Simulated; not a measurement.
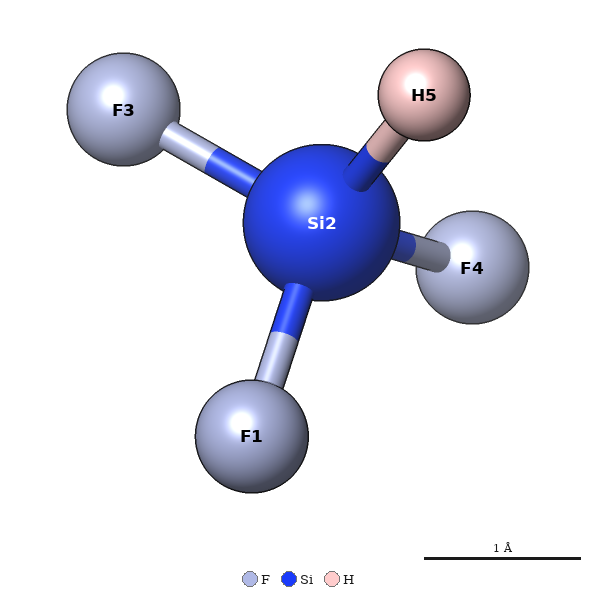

The computed structure is the end point of a PBE0-D4/def2-TZVP optimisation. No frequency run is at hand to confirm it as a minimum.

What is the geometry at Si2?

Si2 has 4 neighbours (F1 at 1.57, F3 at 1.57, F4 at 1.57, H5 at 1.46 Å); the arrangement is tetrahedral.

Time and hardware: the PBE0-D4/def2-TZVP relaxation behind this (5 atoms in its input) needed 10 s (wall time) on 2 threads of Arm Neoverse V2. The host was shared, so the time is rough. The program was a development build.
